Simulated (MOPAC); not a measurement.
**PM6-DH+ run of CH5ClGeO2 (SMILES C[O][GeH]([OH])[Cl])**

Aim: the adiabatic ionisation energy of CH5ClGeO2 at PM6-DH+, from 2 runs. 

The calculation is run with MOPAC 23.2.5.

3 further runs of the same task are left out: 1 that didn't finish, 2 set aside as unsound or not needed.

## 1. Starting point

The species is CH5ClGeO2 (10 atoms), meant as a singlet with charge 0. SMILES: `C[O][GeH]([OH])[Cl]`. All atoms were displaced at random from a relaxed shape. The run starts from this shape.

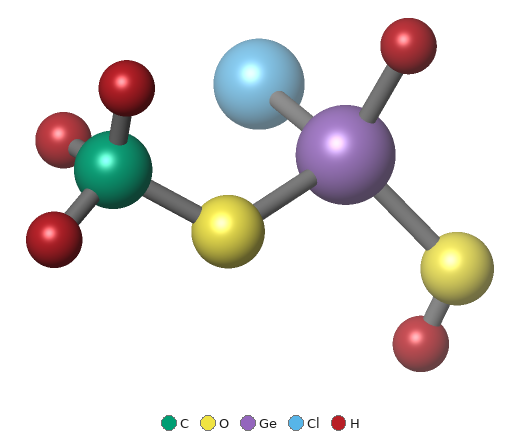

The structure, seen from a chosen angle (carbon teal, oxygen yellow, germanium purple, chlorine blue, hydrogen red).

## 2. A geometry optimisation at PM6-DH+

Contents of input.mop:

```
PM6-DH+ CYCLES=300 GNORM=0.02 BONDS DISP MULLIK AUX(PRECISION=9) THREADS=1


C     -1.059575    -1.229413    -0.356362
O      0.260463    -0.789247    -0.075396
Ge     0.544780     0.830914     0.539335
O      2.267232     1.096177     0.463465
Cl    -0.462404     2.220265    -0.800239
H     -1.675323    -1.289295     0.549668
H     -0.955273    -2.246223    -0.784087
H     -1.561633    -0.597964    -1.092654
H      0.047431     1.079677     1.949997
H      2.647608     0.835911    -0.370319
```

On the command line:

```console
$ mopac input.mop
```

input.out:

```text
MOPAC v23.2.5
PM6-DH+ CALCULATION RESULTS

 *  PM6-DH+    - CORRECT DISPERSION AND HYDROGEN BOND TERMS USING PM6-DH+
 *  THREADS=1  - MULTI-THREADING NOT USED
 *  CYCLES=    - DO A MAXIMUM OF 300 STEPS
 *  GNORM      - EXIT WHEN GRADIENT NORM DROPS BELOW 0.020
 *  AUX        - OUTPUT AUXILIARY INFORMATION
 *  DISP       - PRINT DISPERSION AND HYDROGEN BOND ENERGIES
 *  BONDS      - FINAL BOND-ORDER MATRIX TO BE PRINTED
 *  MULLIK     - THE MULLIKEN ANALYSIS TO BE PERFORMED
PM6-DH+ CYCLES=300 GNORM=0.02 BONDS DISP MULLIK AUX(PRECISION=9) THREADS=1

   ATOM   CHEMICAL          X               Y               Z
  NUMBER   SYMBOL      (ANGSTROMS)     (ANGSTROMS)     (ANGSTROMS)

     1       C         -1.05957500  *  -1.22941300  *  -0.35636200  *
     2       O          0.26046300  *  -0.78924700  *  -0.07539600  *
     3      Ge          0.54478000  *   0.83091400  *   0.53933500  *
     4       O          2.26723200  *   1.09617700  *   0.46346500  *
     5      Cl         -0.46240400  *   2.22026500  *  -0.80023900  *
     6       H         -1.67532300  *  -1.28929500  *   0.54966800  *
     7       H         -0.95527300  *  -2.24622300  *  -0.78408700  *
     8       H         -1.56163300  *  -0.59796400  *  -1.09265400  *
     9       H          0.04743100  *   1.07967700  *   1.94999700  *
    10       H          2.64760800  *   0.83591100  *  -0.37031900  *

          CARTESIAN COORDINATES

    NO.       ATOM           X           Y           Z

     1         C         -1.0596     -1.2294     -0.3564
     2         O          0.2605     -0.7892     -0.0754
     3        Ge          0.5448      0.8309      0.5393
     4         O          2.2672      1.0962      0.4635
     5        Cl         -0.4624      2.2203     -0.8002
     6         H         -1.6753     -1.2893      0.5497
     7         H         -0.9553     -2.2462     -0.7841
     8         H         -1.5616     -0.5980     -1.0927
     9         H          0.0474      1.0797      1.9500
    10         H          2.6476      0.8359     -0.3703

 "Third-Generation Hydrogen-Bonding Corrections for Semiempirical QM Methods and Force Fields"

           Empirical Formula: C H5 O2 Ge Cl  =    10 atoms

      MOLECULAR POINT GROUP   :   C1

      RHF CALCULATION, NO. OF DOUBLY OCCUPIED LEVELS = 16

          Geometry optimization using EF

          *********************************************
          *                                           *
          *                 WARNING                   *
          *                                           *
          *********************************************

          Dispersion parameters missing for Germanium

          *********************************************
          *                                           *
          *              END OF WARNING               *
          *                                           *
          *********************************************

          DIAGONAL MATRIX USED AS START HESSIAN

 CYCLE:     1 TIME:   0.004 TIME LEFT:  2.00D  GRAD.:    63.042 HEAT: -133.6264
 CYCLE:     2 TIME:   0.008 TIME LEFT:  2.00D  GRAD.:    56.531 HEAT: -134.7080
 CYCLE:     3 TIME:   0.004 TIME LEFT:  2.00D  GRAD.:    24.840 HEAT: -136.2985
 CYCLE:     4 TIME:   0.008 TIME LEFT:  2.00D  GRAD.:    27.051 HEAT: -136.6571
 CYCLE:     5 TIME:   0.004 TIME LEFT:  2.00D  GRAD.:    23.850 HEAT: -137.0218
 CYCLE:     6 TIME:   0.000 TIME LEFT:  2.00D  GRAD.:    20.444 HEAT: -137.1793
 CYCLE:     7 TIME:   0.008 TIME LEFT:  2.00D  GRAD.:     7.407 HEAT: -137.3713
 CYCLE:     8 TIME:   0.000 TIME LEFT:  2.00D  GRAD.:     8.116 HEAT: -137.4302
 CYCLE:     9 TIME:   0.004 TIME LEFT:  2.00D  GRAD.:     8.886 HEAT: -137.5454
 CYCLE:    10 TIME:   0.004 TIME LEFT:  2.00D  GRAD.:     9.563 HEAT: -137.6845
 CYCLE:    11 TIME:   0.004 TIME LEFT:  2.00D  GRAD.:     9.179 HEAT: -137.7676
 CYCLE:    12 TIME:   0.004 TIME LEFT:  2.00D  GRAD.:     6.539 HEAT: -137.8630
 CYCLE:    13 TIME:   0.004 TIME LEFT:  2.00D  GRAD.:     6.552 HEAT: -137.9676
 CYCLE:    14 TIME:   0.004 TIME LEFT:  2.00D  GRAD.:     6.228 HEAT: -138.0448
 CYCLE:    15 TIME:   0.004 TIME LEFT:  2.00D  GRAD.:     5.329 HEAT: -138.1018
 CYCLE:    16 TIME:   0.004 TIME LEFT:  2.00D  GRAD.:     6.447 HEAT: -138.1553
 CYCLE:    17 TIME:   0.004 TIME LEFT:  2.00D  GRAD.:     5.519 HEAT: -138.2086
 CYCLE:    18 TIME:   0.000 TIME LEFT:  2.00D  GRAD.:     4.799 HEAT: -138.2619
 CYCLE:    19 TIME:   0.008 TIME LEFT:  2.00D  GRAD.:     6.170 HEAT: -138.3481
 CYCLE:    20 TIME:   0.000 TIME LEFT:  2.00D  GRAD.:     8.168 HEAT: -138.4502
 CYCLE:    21 TIME:   0.004 TIME LEFT:  2.00D  GRAD.:    12.472 HEAT: -138.6989
 CYCLE:    22 TIME:   0.004 TIME LEFT:  2.00D  GRAD.:    15.295 HEAT: -138.8796
 CYCLE:    23 TIME:   0.008 TIME LEFT:  2.00D  GRAD.:    19.748 HEAT: -138.9630
 CYCLE:    24 TIME:   0.004 TIME LEFT:  2.00D  GRAD.:    17.938 HEAT: -139.0843
 CYCLE:    25 TIME:   0.004 TIME LEFT:  2.00D  GRAD.:     7.946 HEAT: -139.3824
 CYCLE:    26 TIME:   0.004 TIME LEFT:  2.00D  GRAD.:    10.084 HEAT: -139.5551
 CYCLE:    27 TIME:   0.004 TIME LEFT:  2.00D  GRAD.:    12.680 HEAT: -139.7566
 CYCLE:    28 TIME:   0.004 TIME LEFT:  2.00D  GRAD.:    10.823 HEAT: -140.0275
 CYCLE:    29 TIME:   0.004 TIME LEFT:  2.00D  GRAD.:    11.358 HEAT: -140.1443
 CYCLE:    30 TIME:   0.004 TIME LEFT:  2.00D  GRAD.:    11.991 HEAT: -140.4083
 CYCLE:    31 TIME:   0.004 TIME LEFT:  2.00D  GRAD.:    12.899 HEAT: -140.5696
 CYCLE:    32 TIME:   0.004 TIME LEFT:  2.00D  GRAD.:    11.339 HEAT: -140.8191
 CYCLE:    33 TIME:   0.004 TIME LEFT:  2.00D  GRAD.:     9.659 HEAT: -140.9451
 CYCLE:    34 TIME:   0.004 TIME LEFT:  2.00D  GRAD.:     8.729 HEAT: -141.0699
 CYCLE:    35 TIME:   0.000 TIME LEFT:  2.00D  GRAD.:     7.409 HEAT: -141.2255
 CYCLE:    36 TIME:   0.004 TIME LEFT:  2.00D  GRAD.:    11.262 HEAT: -141.4481
 CYCLE:    37 TIME:   0.004 TIME LEFT:  2.00D  GRAD.:    10.154 HEAT: -141.7339
 CYCLE:    38 TIME:   0.004 TIME LEFT:  2.00D  GRAD.:     9.068 HEAT: -141.9961
 CYCLE:    39 TIME:   0.004 TIME LEFT:  2.00D  GRAD.:     4.636 HEAT: -142.1514
 CYCLE:    40 TIME:   0.008 TIME LEFT:  2.00D  GRAD.:     6.143 HEAT: -142.1684
 CYCLE:    41 TIME:   0.004 TIME LEFT:  2.00D  GRAD.:     2.756 HEAT: -142.1867
 CYCLE:    42 TIME:   0.004 TIME LEFT:  2.00D  GRAD.:     1.860 HEAT: -142.1943
 CYCLE:    43 TIME:   0.004 TIME LEFT:  2.00D  GRAD.:     2.078 HEAT: -142.2032
 CYCLE:    44 TIME:   0.004 TIME LEFT:  2.00D  GRAD.:     2.671 HEAT: -142.2168
 CYCLE:    45 TIME:   0.000 TIME LEFT:  2.00D  GRAD.:     1.866 HEAT: -142.2247
 CYCLE:    46 TIME:   0.004 TIME LEFT:  2.00D  GRAD.:     1.569 HEAT: -142.2323
 CYCLE:    47 TIME:   0.004 TIME LEFT:  2.00D  GRAD.:     1.439 HEAT: -142.2362
 CYCLE:    48 TIME:   0.004 TIME LEFT:  2.00D  GRAD.:     1.280 HEAT: -142.2397
 CYCLE:    49 TIME:   0.004 TIME LEFT:  2.00D  GRAD.:     1.267 HEAT: -142.2435
 CYCLE:    50 TIME:   0.004 TIME LEFT:  2.00D  GRAD.:     1.350 HEAT: -142.2471
 CYCLE:    51 TIME:   0.004 TIME LEFT:  2.00D  GRAD.:     1.314 HEAT: -142.2498
 CYCLE:    52 TIME:   0.004 TIME LEFT:  2.00D  GRAD.:     1.493 HEAT: -142.2532
 CYCLE:    53 TIME:   0.004 TIME LEFT:  2.00D  GRAD.:     1.161 HEAT: -142.2561
 CYCLE:    54 TIME:   0.004 TIME LEFT:  2.00D  GRAD.:     1.527 HEAT: -142.2627
 CYCLE:    55 TIME:   0.004 TIME LEFT:  2.00D  GRAD.:     1.468 HEAT: -142.2660
 CYCLE:    56 TIME:   0.004 TIME LEFT:  2.00D  GRAD.:     2.229 HEAT: -142.2697
 CYCLE:    57 TIME:   0.004 TIME LEFT:  2.00D  GRAD.:     1.629 HEAT: -142.2739
 CYCLE:    58 TIME:   0.004 TIME LEFT:  2.00D  GRAD.:     1.227 HEAT: -142.2786
 CYCLE:    59 TIME:   0.004 TIME LEFT:  2.00D  GRAD.:     1.655 HEAT: -142.2935
 CYCLE:    60 TIME:   0.004 TIME LEFT:  2.00D  GRAD.:     2.311 HEAT: -142.3128
 CYCLE:    61 TIME:   0.004 TIME LEFT:  2.00D  GRAD.:     3.837 HEAT: -142.3349
 CYCLE:    62 TIME:   0.000 TIME LEFT:  2.00D  GRAD.:     2.588 HEAT: -142.3467
 CYCLE:    63 TIME:   0.008 TIME LEFT:  2.00D  GRAD.:     2.263 HEAT: -142.3568
 CYCLE:    64 TIME:   0.004 TIME LEFT:  2.00D  GRAD.:     4.240 HEAT: -142.3632
 CYCLE:    65 TIME:   0.000 TIME LEFT:  2.00D  GRAD.:     2.698 HEAT: -142.3753
 CYCLE:    66 TIME:   0.004 TIME LEFT:  2.00D  GRAD.:     2.140 HEAT: -142.3856
 CYCLE:    67 TIME:   0.008 TIME LEFT:  2.00D  GRAD.:     3.137 HEAT: -142.4045
 CYCLE:    68 TIME:   0.004 TIME LEFT:  2.00D  GRAD.:     1.589 HEAT: -142.4131
 CYCLE:    69 TIME:   0.004 TIME LEFT:  2.00D  GRAD.:     1.379 HEAT: -142.4301
 CYCLE:    70 TIME:   0.004 TIME LEFT:  2.00D  GRAD.:     1.999 HEAT: -142.4371
 CYCLE:    71 TIME:   0.004 TIME LEFT:  2.00D  GRAD.:     1.208 HEAT: -142.4390
 CYCLE:    72 TIME:   0.004 TIME LEFT:  2.00D  GRAD.:     0.783 HEAT: -142.4405
 CYCLE:    73 TIME:   0.004 TIME LEFT:  2.00D  GRAD.:     0.786 HEAT: -142.4416
 CYCLE:    74 TIME:   0.004 TIME LEFT:  2.00D  GRAD.:     0.977 HEAT: -142.4435
 CYCLE:    75 TIME:   0.004 TIME LEFT:  2.00D  GRAD.:     1.257 HEAT: -142.4470
 CYCLE:    76 TIME:   0.004 TIME LEFT:  2.00D  GRAD.:     1.090 HEAT: -142.4503
 CYCLE:    77 TIME:   0.004 TIME LEFT:  2.00D  GRAD.:     0.559 HEAT: -142.4526
 CYCLE:    78 TIME:   0.004 TIME LEFT:  2.00D  GRAD.:     0.514 HEAT: -142.4537
 CYCLE:    79 TIME:   0.004 TIME LEFT:  2.00D  GRAD.:     0.444 HEAT: -142.4543
 CYCLE:    80 TIME:   0.000 TIME LEFT:  2.00D  GRAD.:     0.577 HEAT: -142.4546
 CYCLE:    81 TIME:   0.004 TIME LEFT:  2.00D  GRAD.:     0.231 HEAT: -142.4548
 CYCLE:    82 TIME:   0.004 TIME LEFT:  2.00D  GRAD.:     0.209 HEAT: -142.4549
 CYCLE:    83 TIME:   0.004 TIME LEFT:  2.00D  GRAD.:     0.313 HEAT: -142.4550
 CYCLE:    84 TIME:   0.004 TIME LEFT:  2.00D  GRAD.:     0.349 HEAT: -142.4552
 CYCLE:    85 TIME:   0.004 TIME LEFT:  2.00D  GRAD.:     0.355 HEAT: -142.4555
 CYCLE:    86 TIME:   0.004 TIME LEFT:  2.00D  GRAD.:     0.195 HEAT: -142.4556
 CYCLE:    87 TIME:   0.004 TIME LEFT:  2.00D  GRAD.:     0.472 HEAT: -142.4552
 CYCLE:    88 TIME:   0.004 TIME LEFT:  2.00D  GRAD.:     0.063 HEAT: -142.4557
 CYCLE:    89 TIME:   0.004 TIME LEFT:  2.00D  GRAD.:     0.021 HEAT: -142.4557
 CYCLE:    90 TIME:   0.004 TIME LEFT:  2.00D  GRAD.:     0.016 HEAT: -142.4557

     GRADIENT =  0.01554 IS LESS THAN CUTOFF =  0.02000

 -------------------------------------------------------------------------------
 PM6-DH+ CYCLES=300 GNORM=0.02 BONDS DISP MULLIK AUX(PRECISION=9) THREADS=1

     GEOMETRY OPTIMISED USING EIGENVECTOR FOLLOWING (EF).
     SCF FIELD WAS ACHIEVED

                              PM6-DH+ CALCULATION

          FINAL HEAT OF FORMATION =       -142.45571 KCAL/MOL =    -596.03471 KJ/MOL

          TOTAL ENERGY            =     -25607.14777 KCAL/MOL = ELECTRONIC ENERGY + CORE-CORE REPULSION
          ENERGY OF ATOMS         =      25465.38740 KCAL/MOL
                              SUM =       -141.76037 KCAL/MOL
          DISPERSION ENERGY       =         -0.69534 KCAL/MOL
                              SUM =       -142.45571 KCAL/MOL = FINAL HEAT OF FORMATION

          TOTAL ENERGY            =      -1110.43103 EV
          ELECTRONIC ENERGY       =      -3335.90893 EV
          CORE-CORE REPULSION     =       2225.47791 EV
          COSMO AREA              =        133.59 SQUARE ANGSTROMS
          COSMO VOLUME            =        126.52 CUBIC ANGSTROMS

          GRADIENT NORM           =          0.01554          =       0.00491 PER ATOM
          IONIZATION POTENTIAL    =         10.862229 EV
          HOMO LUMO ENERGIES (EV) =        -10.862 -0.203
          NO. OF FILLED LEVELS    =         16
          MOLECULAR WEIGHT        =        157.0923         POINT GROUP:  C1

          MOLECULAR DIMENSIONS (Angstroms)

            Atom       Atom       Distance
            H    10    H     6     4.63075
            H     7    H     9     4.07007
            H     9   Cl     5     2.71881

          SCF CALCULATIONS        =         96

          WALL-CLOCK TIME         =      0.359 SECONDS
          COMPUTATION TIME        =      0.359 SECONDS

   ATOM   CHEMICAL          X               Y               Z
  NUMBER   SYMBOL      (ANGSTROMS)     (ANGSTROMS)     (ANGSTROMS)

     1       C         -0.72567397  *  -1.26091351  *  -0.61488071  *
     2       O         -0.38765789  *  -0.56269563  *   0.56579760  *
     3      Ge          0.52421124  *   0.93048921  *   0.70516221  *
     4       O          2.09924036  *   0.73224784  *  -0.01895210  *
     5      Cl         -0.42440375  *   2.23830175  *  -0.71210139  *
     6       H         -1.42777373  *  -2.03858708  *  -0.27753193  *
     7       H          0.17112898  *  -1.71990460  *  -1.04753131  *
     8       H         -1.21689485  *  -0.59271547  *  -1.33441352  *
     9       H          0.65361483  *   1.29590585  *   2.11750228  *
    10       H          2.37083510  *   0.54147211  *  -0.87562153  *

                             CARTESIAN COORDINATES

   1    C       -0.725673975    -1.260913512    -0.614880709
   2    O       -0.387657886    -0.562695627     0.565797597
   3   Ge        0.524211245     0.930489213     0.705162212
   4    O        2.099240356     0.732247836    -0.018952099
   5   Cl       -0.424403746     2.238301754    -0.712101386
   6    H       -1.427773733    -2.038587084    -0.277531926
   7    H        0.171128981    -1.719904598    -1.047531307
   8    H       -1.216894849    -0.592715470    -1.334413516
   9    H        0.653614831     1.295905845     2.117502284
  10    H        2.370835099     0.541472109    -0.875621526

           Empirical Formula: C H5 O2 Ge Cl  =    10 atoms

      MOLECULAR POINT GROUP   :   C1

                  EIGENVALUES
 -28.94710 -28.73311 -26.60033 -24.44626 -20.71101 -17.74767 -15.98184 -15.69975
 -15.16254 -13.77151 -12.85447 -12.14563 -11.42879 -11.28002 -11.08684 -10.86223
  -0.20321   0.51611   0.96533   2.23167   3.67074   5.37415   5.41807   5.82185
   5.95455  91.68877  91.81674  91.87789  92.54312  92.54737

              NET ATOMIC CHARGES AND DIPOLE CONTRIBUTIONS

  ATOM NO.   TYPE          CHARGE      No. of ELECS.   s-Pop       p-Pop       d-Pop
    1          C          -0.111931        4.1119     1.08884     3.02309
    2          O          -0.663420        6.6634     1.76635     4.89707
    3         Ge           1.152715        2.8473     1.10452     1.74276
    4          O          -0.774470        6.7745     1.68315     5.09132
    5         Cl          -0.406592        7.4066     1.99684     5.40629     0.00346
    6          H           0.144557        0.8554     0.85544
    7          H           0.120023        0.8800     0.87998
    8          H           0.128845        0.8712     0.87115
    9          H           0.060188        0.9398     0.93981
   10          H           0.350085        0.6499     0.64991
 DIPOLE           X         Y         Z       TOTAL
 POINT-CHG.     0.077    -0.961     1.410     1.709
 HYBRID         0.160    -0.102    -0.845     0.866
 SUM            0.237    -1.063     0.565     1.227

          ATOMIC ORBITAL ELECTRON POPULATIONS

     Atom    s        px        py        pz      x^2-y^2     xz        z^2       yz        xy
    1  C   1.08884   1.10490   1.03186   0.88633
    2  O   1.76635   1.80176   1.59726   1.49805
    3 Ge   1.10452   0.49160   0.52647   0.72469
    4  O   1.68315   1.66199   1.91020   1.51912
    5 Cl   1.99684   1.87004   1.78311   1.75313   0.00048   0.00066   0.00042   0.00118   0.00072
    6  H   0.85544
    7  H   0.87998
    8  H   0.87115
    9  H   0.93981
   10  H   0.64991

          BONDING CONTRIBUTION OF EACH M.O.

  1.3546  1.3046  0.0980  1.5117  1.5684  1.6485  1.4617  1.4900  1.5231  1.4119
  0.5999  0.7599  0.5149  0.1578  0.5692  0.7029 -2.0433 -1.7644 -1.5233 -1.7842
 -1.8407 -1.9827 -1.9809 -1.9578 -1.7891 -0.0065 -0.0020 -0.0015 -0.0001 -0.0005

            (VALENCIES)   BOND ORDERS

     1  C     (3.858)     7  H 0.973     8  H 0.971     6  H 0.965     2  O 0.922     9  H 0.012     3 Ge 0.011

     2  O     (1.912)     1  C 0.922     3 Ge 0.836     4  O 0.060     5 Cl 0.057     9  H 0.014     7  H 0.010

     3 Ge     (3.371)     9  H 0.927     2  O 0.836     4  O 0.815     5 Cl 0.766     6  H 0.012     1  C 0.011

     4  O     (1.806)    10  H 0.862     3 Ge 0.815     2  O 0.060     5 Cl 0.057     9  H 0.010

     5 Cl     (0.908)     3 Ge 0.766     2  O 0.057     4  O 0.057     9  H 0.023

     6  H     (0.979)     1  C 0.965     3 Ge 0.012

     7  H     (0.986)     1  C 0.973     2  O 0.010

     8  H     (0.983)     1  C 0.971

     9  H     (0.996)     3 Ge 0.927     5 Cl 0.023     2  O 0.014     1  C 0.012     4  O 0.010

    10  H     (0.877)     4  O 0.862

           MULLIKEN POPULATION ANALYSIS

        MULLIKEN POPULATIONS AND CHARGES

      NO.  ATOM   POPULATION      CHARGE
        1    C     4.219667     -0.219667
        2    O     6.701635     -0.701635
        3   Ge     2.812166      1.187834
        4    O     6.829164     -0.829164
        5   Cl     7.403563     -0.403563
        6    H     0.812169      0.187831
        7    H     0.840912      0.159088
        8    H     0.835351      0.164649
        9    H     0.927867      0.072133
       10    H     0.617506      0.382494

 *                    *
 * JOB ENDED NORMALLY *
 *                    *

 TOTAL JOB TIME:             0.36 SECONDS

 == MOPAC DONE ==
```

Run time: 0.38 s. Hardware: 1 thread of Arm Neoverse N1, shared host.

Step by step:

```csv
step,energy from the first frame kept (eV),largest force (eV/Å)
0,0.0000,2.1953
4,-0.1472,0.5363
8,-0.1699,0.1862
12,-0.1883,0.1329
16,-0.1987,0.1144
20,-0.2200,0.3458
24,-0.2496,0.1795
28,-0.2826,0.2929
32,-0.3174,0.1950
36,-0.3516,0.2905
40,-0.3712,0.0701
44,-0.3729,0.0353
48,-0.3737,0.0226
52,-0.3742,0.0236
56,-0.3750,0.0419
60,-0.3776,0.1017
64,-0.3794,0.0634
68,-0.3818,0.0403
72,-0.3823,0.0171
76,-0.3827,0.0112
80,-0.3828,0.0077
84,-0.3829,0.0105
88,-0.3829,0.0005
89,-0.3829,0.0003
```

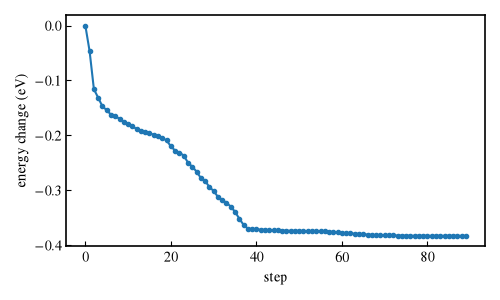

Energy along the run.

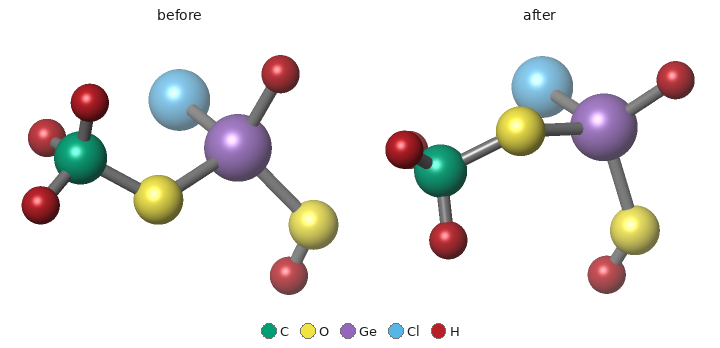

Before and after, at one scale.

After the run. Bond lengths: C1–O2 1.413 Å, O2–Ge3 1.755 Å, Ge3–O4 1.745 Å, Ge3–Cl5 2.149 Å, C1–H6 1.101 Å, C1–H7 1.096 Å, C1–H8 1.098 Å, Ge3–H9 1.465 Å, O4–H10 0.919 Å. Some angles: C1–O2–Ge3 127.7°, O2–Ge3–O4 109.8°, O2–Ge3–Cl5 103.7°, O4–Ge3–Cl5 101.2°, O2–C1–H6 104.2°, O2–C1–H7 109.9°, O2–C1–H8 110.7°, O2–Ge3–H9 109.6°, O4–Ge3–H9 110.4°, Cl5–Ge3–H9 121.5°.

(Part 1 of 2 ends here.)
